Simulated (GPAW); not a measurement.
**1T-PtSeTe monolayer: work function by functional and basis**

How far do functional and basis move the work function of 1T-PtSeTe monolayer? Where a layer proves gapped, the work function hangs on where the smearing puts the Fermi level, and the band edges take its place.

Calculated with GPAW 26.7.0; GPAW, PAW setups; layer in a repeated cell with vacuum, relaxation of atoms and in-plane cell, in the first sound run; inputs show where later runs differ.

## (1) The starting structure

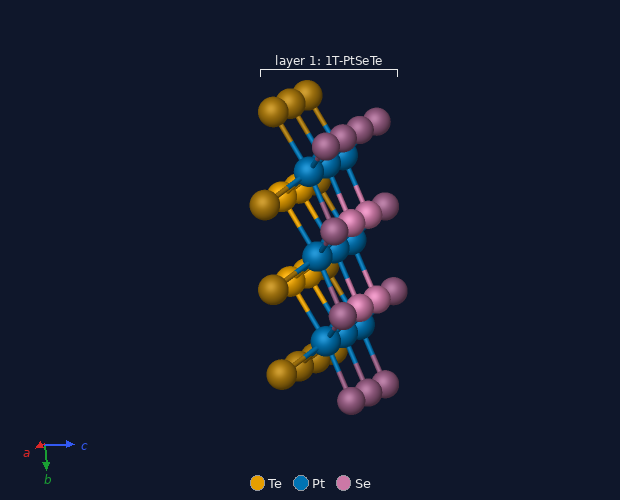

Start, viewed from the side, with the c axis across the page; tellurium orange, platinum blue, selenium pink. 2×2×1 cells are drawn. Some periodic images of atoms are drawn too.

The cell holds 3 atoms: 1 Te, 1 Pt and 1 Se. Its edges and angles: a = 3.885 Å, b = 3.885 Å, c = 18.332 Å, α = 90.0°, β = 90.0°, γ = 120.0°. Vacuum lies along c.

## (2) Relaxation

The atoms are relaxed first, since the surface dipole, and with it the work function, follows the positions of the outer layers.

run.py

```python
import json
import numpy as np
from ase import Atoms
from ase.filters import FrechetCellFilter
from ase.optimize import BFGS
from gpaw import GPAW, PW

slab = Atoms(
    ['Te', 'Pt', 'Se'],
    positions=[
        [1.94250, 1.12150, 8.00000],
        [0.00000, 0.00000, 9.36173],
        [-0.00000, 2.24301, 10.33233]],
    cell=[[3.885, 0.0, 0.0], [-1.9425, 3.36451, 0.0], [0.0, 0.0, 18.3323]],
    pbc=[True, True, True])

slab.calc = GPAW(mode=PW(600), xc='PBE', kpts={'size': (9, 9, 1), 'gamma': True},
                 occupations={'name': 'fermi-dirac', 'width': 0.05}, nbands='160%',
                 convergence={'density': 1e-05}, maxiter=200,
                 symmetry={'tolerance': 1e-3}, txt='slab.txt')
result = {}
# The in-plane cell is free; stress needs a cell that repeats along all three vectors
path = []
opt = BFGS(FrechetCellFilter(slab, mask=[1, 1, 0, 0, 0, 1]), maxstep=0.2)
opt.attach(lambda: path.append((slab.get_potential_energy(), slab.positions.tolist(), slab.get_forces().tolist())))
result['relaxed'] = bool(opt.run(fmax=0.02, steps=45))
result['path'] = path
result['cell'] = slab.cell.tolist()
print('in-plane lattice', slab.cell.cellpar().round(4)[[0, 1, 5]])
energy = slab.get_potential_energy()
fermi = slab.calc.get_fermi_level()
v = slab.calc.get_electrostatic_potential().mean((0, 1)) - fermi
n = slab.calc.get_pseudo_density().mean((0, 1))
L = slab.cell[2, 2]
z = np.arange(len(v)) * L / len(v)
low, high = slab.positions[:, 2].min(), slab.positions[:, 2].max()
below, above = np.interp([low - 5.8, high + 5.8], z, v)
slopes = [np.interp(x, z, np.gradient(v, z)) for x in (low - 5.8, high + 5.8)]
eps = np.array([[slab.calc.get_eigenvalues(k, s) for k in range(len(slab.calc.get_ibz_k_points()))]
                for s in range(slab.calc.get_number_of_spins())]) - fermi
top, bottom = eps[eps < 0].max(), eps[eps > 0].min()
dipole = slab.get_dipole_moment()[2]
print(f'energy {energy:.4f} eV, Fermi level {fermi:.4f} eV, dipole {dipole:.5f} e A')
print(f'potential 5.8 A off the faces, from the Fermi level: lower {below:.4f} eV, upper {above:.4f} eV')
print(f'slope of the potential there: lower {slopes[0]:.5f}, upper {slopes[1]:.5f} eV/A')
print(f'nearest levels on the mesh: {top:.4f} and {bottom:.4f} eV')
print('magnetic moment', round(slab.get_magnetic_moment(), 3))
result.update(energy=energy, fermi=fermi, dipole=dipole, below=below, above=above, slopes=slopes, edges=[top, bottom],
              z=z.tolist(), v=v.tolist(), n=n.tolist(), positions=slab.positions.tolist(),
              forces=slab.get_forces(apply_constraint=False).tolist(), moments=slab.get_magnetic_moments().tolist())
json.dump(result, open('result.json', 'w'))
```

Launch:

```bash
$ OMP_NUM_THREADS=1 OPENBLAS_NUM_THREADS=1 python run.py
```

Output:

```text
Step          Energy          fmax
BFGS:    0      -13.669850        3.161122
BFGS:    1      -13.926898        2.193618
BFGS:    2      -14.144968        0.526834
BFGS:    3      -14.155629        0.296136
BFGS:    4      -14.163991        0.352764
BFGS:    5      -14.177153        0.339495
BFGS:    6      -14.188922        0.231762
BFGS:    7      -14.194248        0.111855
BFGS:    8      -14.194997        0.019475
in-plane lattice [  3.8877   3.8877 120.    ]
energy -14.1950 eV, Fermi level -1.1338 eV, dipole -0.07882 e A
potential 5.8 A off the faces, from the Fermi level: lower 4.6357 eV, upper 4.8750 eV
slope of the potential there: lower -0.05928, upper -0.05932 eV/A
nearest levels on the mesh: -0.4897 and 0.5228 eV
magnetic moment 0.0
```

Run time: 8.5 min. Hardware: 1 thread of Arm Neoverse V1, shared host; peak memory 0.38 GiB.

This step gave:

| Item | Value |
| --- | --- |
| dipole along the normal | -0.07882 e·Å |
| levels nearest the Fermi level on the mesh | -0.4897, 0.5228 eV from the Fermi level |

Table of electrostatic potential energy of an electron (without an applied field's), less the Fermi level, planar mean by z:

```
z (Å)  electrostatic potential energy of an electron (without an applied field's), less the Fermi level, planar mean (eV)
    0                                                                                                                4.76
    2                                                                                                                4.64
    4                                                                                                                4.52
    6                                                                                                                4.07
    8                                                                                                               -16.4
   10                                                                                                               -7.14
   12                                                                                                                4.53
   14                                                                                                                5.01
   16                                                                                                                4.90
   18                                                                                                                4.78
```

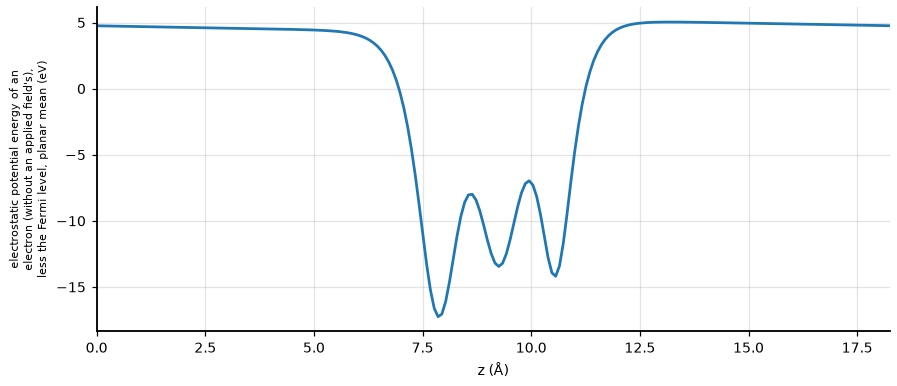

Electrostatic potential energy of an electron (without an applied field's), less the Fermi level, planar mean, plotted against z.

The pseudo valence density, planar mean oscillates, so the rows of the table below give means over windows of 1 Å about each position, cut where the curve ends. Its maxima inside the range that stand out by 2 % of the span (Å: e/Å³): 7.3: 0.249, 9.3: 1.31, 11.0: 0.282. Its minima: 7.9: 0.108, 10.7: 0.191.

The pseudo valence density, planar mean by z; means over each step:

```
z (Å)  pseudo valence density, planar mean (e/Å³)
    4                                      8.9e-5
    5                                     0.00126
    6                                      0.0186
    7                                       0.160
    8                                       0.242
    9                                       0.918
   10                                       0.540
   11                                       0.218
   12                                      0.0391
   13                                     0.00223
   14                                      1.4e-4
   15                                      9.4e-6
```

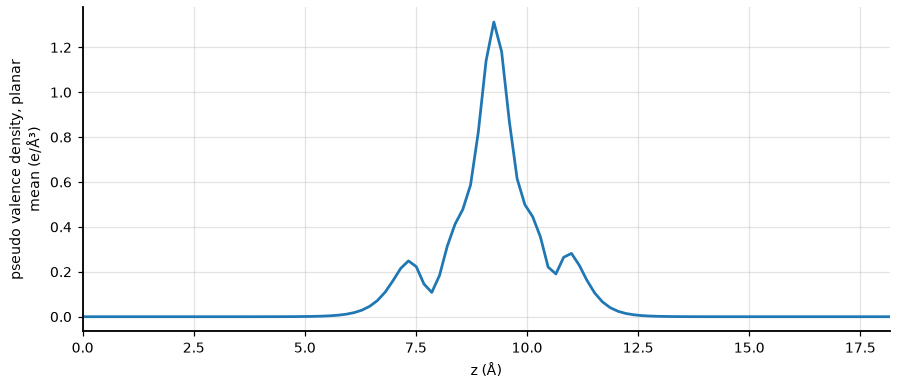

Pseudo valence density, planar mean against z.

The relaxation lowered the energy of the cell by 0.525 eV (energies extrapolated to zero smearing; the optimiser's log prints free energies). The largest force left on a free atom is 0.019 eV/Å.

## (3) Plane waves, PBE

With the geometry fixed, the planar mean of the potential gives the vacuum level on each side.

This step: GPAW, PAW setups; slab in vacuum (GPAW 26.7.0).

The cell differs from the one that the last finished run ended in (c 18.332 → 18.697 Å).

run.py: that of step 2 with these lines changed.

```diff
@@ -3,4 +3,2 @@
 from ase import Atoms
-from ase.filters import FrechetCellFilter
-from ase.optimize import BFGS
 from gpaw import GPAW, PW
@@ -10,21 +8,14 @@
     positions=[
-        [1.94250, 1.12150, 8.00000],
-        [0.00000, 0.00000, 9.36173],
-        [-0.00000, 2.24301, 10.33233]],
-    cell=[[3.885, 0.0, 0.0], [-1.9425, 3.36451, 0.0], [0.0, 0.0, 18.3323]],
-    pbc=[True, True, True])
+        [1.94386, 1.12229, 8.00000],
+        [-0.00000, -0.00000, 9.40123],
+        [-0.00000, 2.24458, 10.69668]],
+    cell=[[3.88772, 0.0, 0.0], [-1.94386, 3.36687, 0.0], [0.0, 0.0, 18.6967]],
+    pbc=[True, True, False])
 
-slab.calc = GPAW(mode=PW(600), xc='PBE', kpts={'size': (9, 9, 1), 'gamma': True},
+slab.calc = GPAW(mode=PW(400), xc='PBE', kpts={'size': (9, 9, 1), 'gamma': True},
                  occupations={'name': 'fermi-dirac', 'width': 0.05}, nbands='160%',
                  convergence={'density': 1e-05}, maxiter=200,
+                 poissonsolver={'dipolelayer': 'xy'},
                  symmetry={'tolerance': 1e-3}, txt='slab.txt')
 result = {}
-# The in-plane cell is free; stress needs a cell that repeats along all three vectors
-path = []
-opt = BFGS(FrechetCellFilter(slab, mask=[1, 1, 0, 0, 0, 1]), maxstep=0.2)
-opt.attach(lambda: path.append((slab.get_potential_energy(), slab.positions.tolist(), slab.get_forces().tolist())))
-result['relaxed'] = bool(opt.run(fmax=0.02, steps=45))
-result['path'] = path
-result['cell'] = slab.cell.tolist()
-print('in-plane lattice', slab.cell.cellpar().round(4)[[0, 1, 5]])
 energy = slab.get_potential_energy()
```

Output:

```text
energy -14.1383 eV, Fermi level -1.2093 eV, dipole -0.05668 e A
potential 5.8 A off the faces, from the Fermi level: lower 4.3727 eV, upper 5.1531 eV
slope of the potential there: lower -0.00008, upper -0.00008 eV/A
nearest levels on the mesh: -0.4896 and 0.5224 eV
magnetic moment 0.0
```

It took 32 s on 1 thread; peak memory 0.2 GiB.

This step gave:

| Quantity | Value |
| --- | --- |
| dipole along the normal | -0.05668 e·Å |
| levels nearest the Fermi level on the mesh | -0.4896, 0.5224 eV from the Fermi level |
| upper work function | 5.153 eV |
| lower work function | 4.373 eV |
| upper ionisation energy | 5.643 eV |

Table of electrostatic potential energy of an electron (without an applied field's), less the Fermi level, planar mean by z:

```
z (Å)  electrostatic potential energy of an electron (without an applied field's), less the Fermi level, planar mean (eV)
    0                                                                                                                4.76
    1                                                                                                                4.37
    2                                                                                                                4.37
    3                                                                                                                4.37
    4                                                                                                                4.37
    5                                                                                                                4.36
    6                                                                                                                4.13
    7                                                                                                               0.884
    8                                                                                                               -17.3
    9                                                                                                               -9.84
   10                                                                                                               -7.24
   11                                                                                                               -8.32
   12                                                                                                                4.27
   13                                                                                                                5.10
   14                                                                                                                5.15
   15                                                                                                                5.15
   16                                                                                                                5.15
   17                                                                                                                5.15
   18                                                                                                                5.15
```

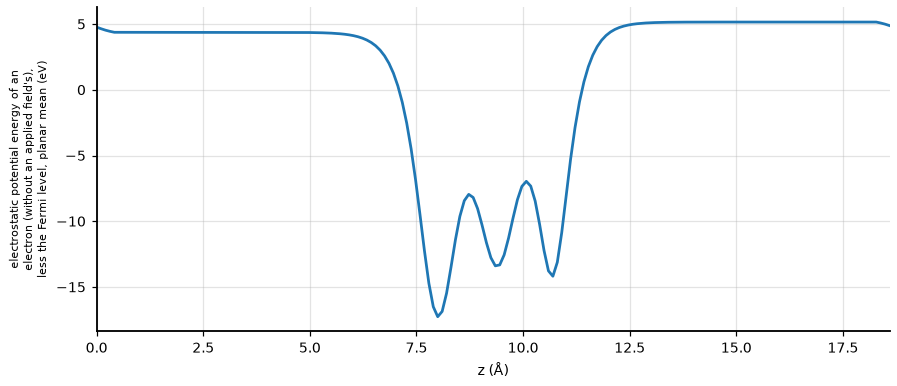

Electrostatic potential energy of an electron (without an applied field's), less the Fermi level, planar mean against z.

The pseudo valence density, planar mean oscillates, so the rows of the table below give means over windows of 1 Å about each position, cut where the curve ends. Its maxima inside the range that stand out by 2 % of the span (Å: e/Å³): 7.5: 0.249, 9.3: 1.30, 11.0: 0.280. Its minima: 7.9: 0.117, 10.8: 0.196.

Table of pseudo valence density, planar mean by z; means over each step:

```
z (Å)  pseudo valence density, planar mean (e/Å³)
    4                                      6.8e-5
    5                                      9.2e-4
    6                                      0.0134
    7                                       0.134
    8                                       0.216
    9                                       0.823
   10                                       0.654
   11                                       0.237
   12                                      0.0575
   13                                     0.00323
   14                                      1.9e-4
   15                                      1.3e-5
```

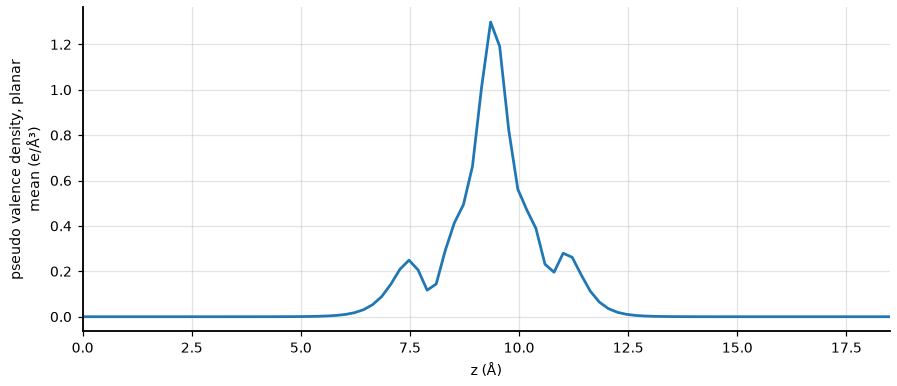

Pseudo valence density, planar mean, plotted against z.

The layer is gapped, so the Fermi level lies somewhere inside the gap, set by smearing and numerics, and these work functions are no property of the material; the band edges below the vacuum level are. The potential is flat to 7.9e-5 eV/Å where it is read, so the vacuum is wide enough.

## (4) Self-consistent run: xc = "RPBE"

The same geometry under RPBE, to see how far the functional moves the levels against the vacuum.

run.py: that of step 3 with these lines changed.

```diff
@@ -14,3 +14,3 @@
 
-slab.calc = GPAW(mode=PW(400), xc='PBE', kpts={'size': (9, 9, 1), 'gamma': True},
+slab.calc = GPAW(mode=PW(400), xc='RPBE', kpts={'size': (9, 9, 1), 'gamma': True},
                  occupations={'name': 'fermi-dirac', 'width': 0.05}, nbands='160%',
```

Output:

```text
energy -12.9198 eV, Fermi level -1.1041 eV, dipole -0.05756 e A
potential 5.8 A off the faces, from the Fermi level: lower 4.2630 eV, upper 5.0555 eV
slope of the potential there: lower -0.00009, upper -0.00008 eV/A
nearest levels on the mesh: -0.5048 and 0.5394 eV
magnetic moment 0.0
```

Run time: 34 s. Hardware: 1 thread; peak memory 0.2 GiB.

Numbers from this step:

```yaml
dipole_along_the_normal: -0.05756 e·Å
levels_nearest_the_fermi_level_on_the_mesh: -0.5048, 0.5394 eV from the Fermi level
upper_work_function: 5.056 eV
lower_work_function: 4.263 eV
upper_ionisation_energy: 5.560 eV
```

Electrostatic potential energy of an electron (without an applied field's), less the Fermi level, planar mean against z:

```
z (Å)  electrostatic potential energy of an electron (without an applied field's), less the Fermi level, planar mean (eV)
    0                                                                                                                4.66
    2                                                                                                                4.26
    4                                                                                                                4.26
    6                                                                                                                4.01
    8                                                                                                               -17.4
   10                                                                                                               -7.34
   12                                                                                                                4.16
   14                                                                                                                5.05
   16                                                                                                                5.06
   18                                                                                                                5.06
```

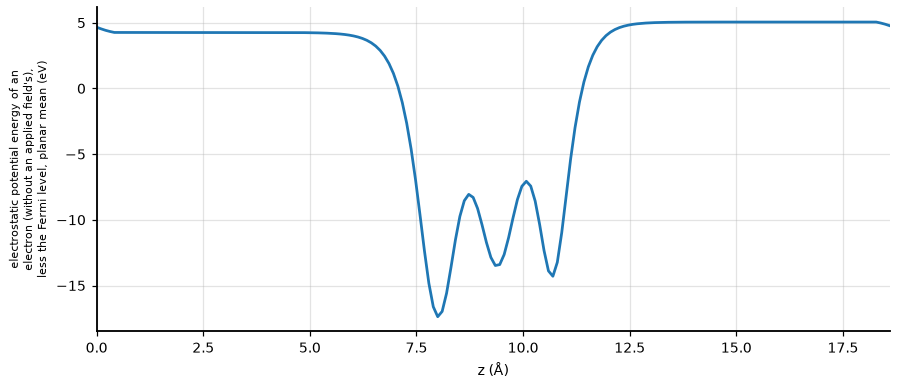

Electrostatic potential energy of an electron (without an applied field's), less the Fermi level, planar mean against z.

The pseudo valence density, planar mean oscillates, so the rows of the table below give means over windows of 1 Å about each position, cut where the curve ends. Its maxima inside the range that stand out by 2 % of the span (Å: e/Å³): 7.5: 0.249, 9.3: 1.30, 11.0: 0.279. Its minima: 7.9: 0.117, 10.8: 0.196.

The pseudo valence density, planar mean by z; means over each step:

```
z (Å)  pseudo valence density, planar mean (e/Å³)
    4                                      7.5e-5
    5                                      9.5e-4
    6                                      0.0133
    7                                       0.134
    8                                       0.216
    9                                       0.823
   10                                       0.654
   11                                       0.237
   12                                      0.0575
   13                                     0.00325
   14                                      2.0e-4
   15                                      1.4e-5
```

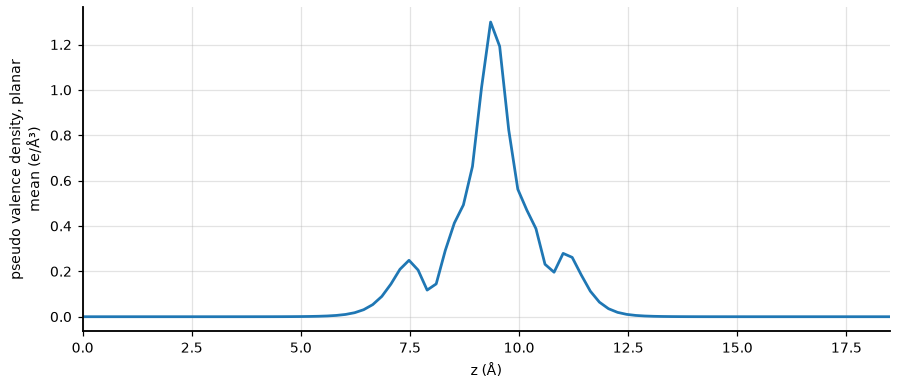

Pseudo valence density, planar mean against z.

Force by atom:

```
atom  x (eV/Å)  y (eV/Å)  z (eV/Å)   size
 Te1     0.000     0.000    -0.220  0.220
 Pt2     0.000     0.000     0.034  0.034
 Se3     0.000     0.000     0.185  0.185
```

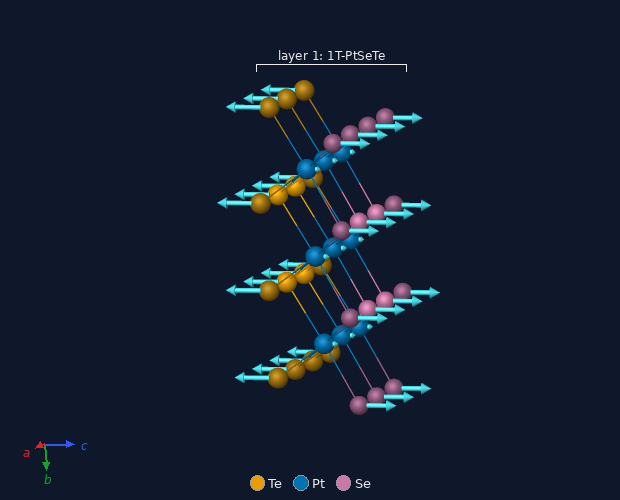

Force as arrows, the longest 0.220 eV/Å. 2×2×1 cells are drawn. Some periodic images of atoms are drawn too.

The highest filled level lies 0.505 eV under the Fermi level, so the ionisation energy from the upper face is 5.056 + 0.505 = 5.560 eV, against 5.643 eV in the base run.

## (5) Self-consistent run: xc = "LDA"

The same geometry under LDA, to see how far the functional moves the levels against the vacuum.

run.py: that of step 4 with these lines changed.

```diff
@@ -14,3 +14,3 @@
 
-slab.calc = GPAW(mode=PW(400), xc='RPBE', kpts={'size': (9, 9, 1), 'gamma': True},
+slab.calc = GPAW(mode=PW(400), xc='LDA', kpts={'size': (9, 9, 1), 'gamma': True},
                  occupations={'name': 'fermi-dirac', 'width': 0.05}, nbands='160%',
```

Output:

```text
energy -16.6570 eV, Fermi level -1.4963 eV, dipole -0.05594 e A
potential 5.8 A off the faces, from the Fermi level: lower 4.6452 eV, upper 5.4153 eV
slope of the potential there: lower -0.00007, upper -0.00008 eV/A
nearest levels on the mesh: -0.4671 and 0.4927 eV
magnetic moment 0.0
```

Run time: 30 s. Hardware: 1 thread; peak memory 0.2 GiB.

Numbers from this step:

- dipole along the normal: -0.05594 e·Å
- levels nearest the Fermi level on the mesh: -0.4671, 0.4927 eV from the Fermi level
- upper work function: 5.415 eV
- lower work function: 4.645 eV
- upper ionisation energy: 5.882 eV

The highest filled level lies 0.467 eV under the Fermi level, so the ionisation energy from the upper face is 5.415 + 0.467 = 5.882 eV, against 5.643 eV in the base run.

[end of part 1 of 2]

[Logs are printed without paths, hosts, clocks, repeated set-up lines and the standing remarks that a program may print on its own settings, such as how far it seeks lower states.]

[Hosts, paths, dates, database ids (printed as entryN), source tags and the programs' standing remarks are cut or masked in the printed files.]
